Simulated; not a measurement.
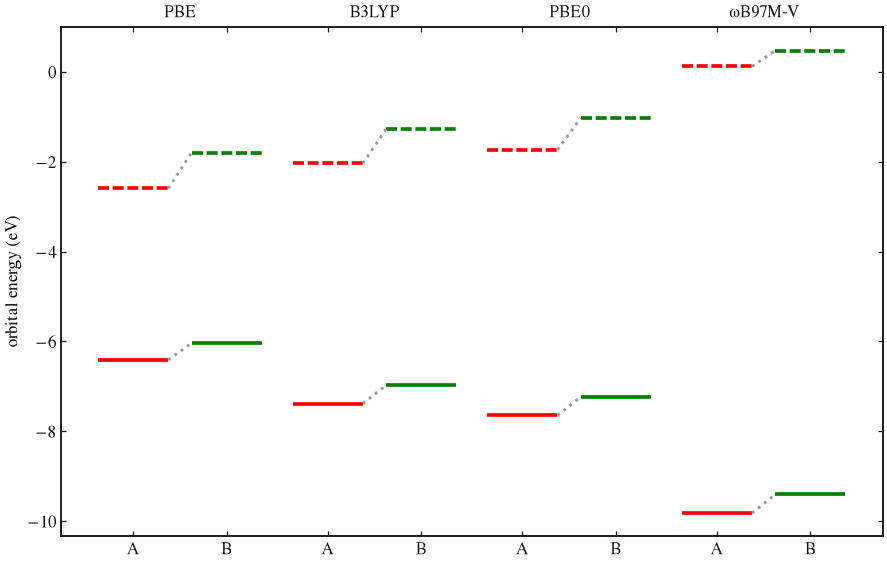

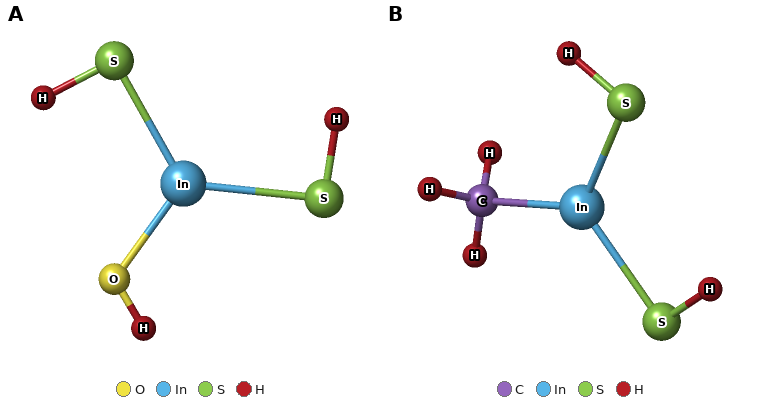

One change: A, InH₃S₂O (SMILES [OH][In]([SH])[SH]), becomes B, CH₅InS₂ (SMILES [CH3][In]([SH])[SH]). OH on In is replaced by CH₃. HOMO (solid) and LUMO (dashed) computed in def2-TZVPP at PBE0-D4/def2-TZVP geometries, both minima by their frequencies, gas phase. Empty levels above zero depend strongly on the basis.

### What does the change do to HOMO and LUMO?

PBE: the HOMO rises by 0.37 eV, the LUMO rises by 0.80 eV, and the separation goes from 3.82 to 4.24 eV. B3LYP: the HOMO rises by 0.41 eV, the LUMO rises by 0.77 eV, and the separation goes from 5.34 to 5.70 eV. PBE0: the HOMO rises by 0.41 eV, the LUMO rises by 0.71 eV, and the separation goes from 5.91 to 6.20 eV. ωB97M-V: the HOMO rises by 0.42 eV, the LUMO rises by 0.35 eV, and the separation goes from 9.94 to 9.87 eV.

### Do the functionals agree on the effect?

They agree on the direction for both levels; the HOMO shift lies between 0.37 and 0.42 eV and the LUMO shift between 0.35 and 0.80 eV, while the separations themselves differ by up to 6.1 eV between functionals.

Note: core potentials past krypton; spin-orbit coupling is left out, and with In it can shift these values.
